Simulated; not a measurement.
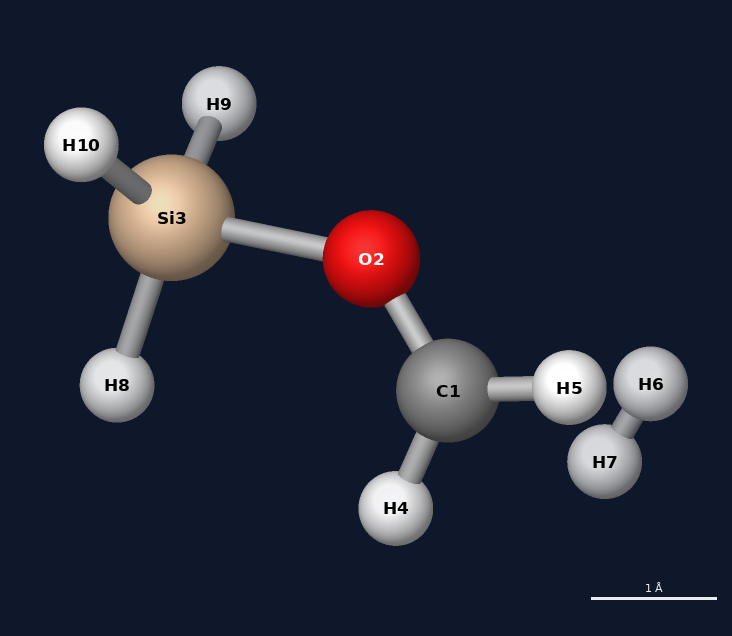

Numbered structure. State: charge +1, singlet. The geometry was computed by an optimisation with PBE0-D4/def2-TZVP. No frequency run is at hand to confirm it as a minimum.

Give the bond lengths.

| bond | length (Å) |
| --- | --- |
| C1–O2 | 1.230 |
| C1–H4 | 1.095 |
| C1–H5 | 1.092 |
| O2–Si3 | 1.802 |
| Si3–H8 | 1.476 |
| Si3–H9 | 1.470 |
| Si3–H10 | 1.470 |
| H6–H7 | 0.751 |

The PBE0-D4/def2-TZVP run behind this (10 atoms in its input) took 25 s of wall time on 2 threads of Arm Neoverse V1. The host was shared, and the program was a development build.
